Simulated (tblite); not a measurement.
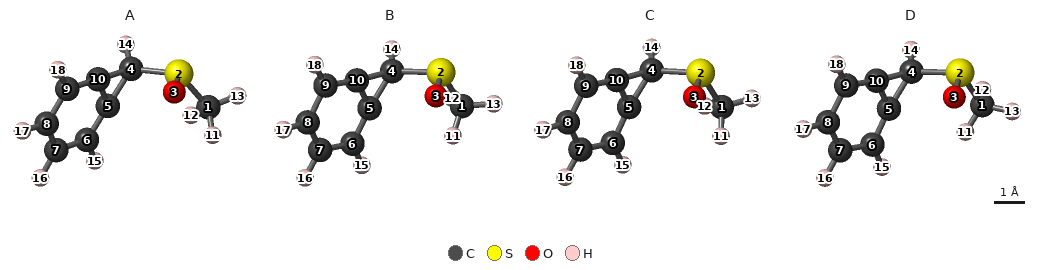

4 geometries from one relaxation of C8H8OS, in shuffled order. Style: ball-and-stick. Shown at a tilt.

Theory: tblite 0.8.0, GFN2-xTB geometry optimisation, gas phase. 

Put them in the order of the run, from the start to the converged end.

A, C, B, D. They are steps 0, 52, 68, 116, at +21.5 kcal/mol, +1.18 kcal/mol, +0.64 kcal/mol relative to the last. The atom that moves furthest after the best rigid fit is H11 (1.15 Å). By element the largest moves are H 1.15 Å, C 0.25 Å, S 0.18 Å, O 0.17 Å. Some distances before and after: S2–C4 1.784 → 1.862 Å, S2–O3 1.512 → 1.460 Å, C1–H12 1.133 → 1.084 Å, C4–H14 1.121 → 1.084 Å. Bond angles that change, for instance: C1–S2–C4 109.8° → 93.5°, C5–C6–C7 123.7° → 112.5°, C8–C9–C10 121.8° → 112.5°. Groups turn about C1–S2 by about 50°. The energy falls by 21.5 kcal/mol in 116 geometry steps.

Run time: the GFN2-xTB geometry optimisation behind this (18 atoms in its input) took 0.95 s (wall time) on one thread of Arm Neoverse V1, with a peak memory of 0.18 GiB. The host was shared, so the time is rough.
